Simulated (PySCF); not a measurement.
```xyz
11
charge 0, multiplicity 1
C    -1.3736    0.2830    0.6331
C    -0.1476   -0.5556    0.3365
C     0.9800    0.2399   -0.2630
O     0.9711    1.4255   -0.4654
O     2.0364   -0.5333   -0.5557
H    -2.1643   -0.3284    1.0908
H    -1.1295    1.1064    1.3193
H    -1.7743    0.7356   -0.2853
H    -0.3687   -1.3851   -0.3559
H     0.2478   -1.0420    1.2446
H     2.7098    0.0560   -0.9285
```

What structure does this define?

The molecule is C3H6O2. SMILES: `CCC(=O)O`. It has no ring. Among its groups: carboxylic acid. Coordination: 2 C tetrahedral; 1 C trigonal planar; 1 O bent.

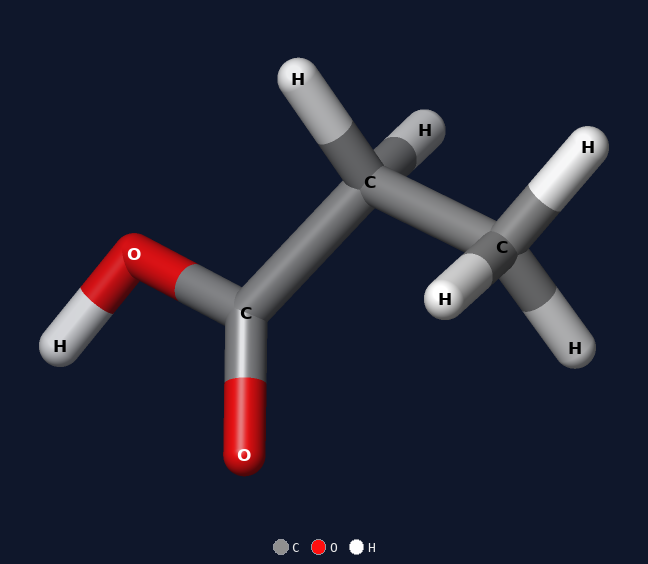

Figure drawn from computed geometries.

Timing: the calculation behind this (11 atoms in its input) needed 11 min on one thread (processor not recorded).
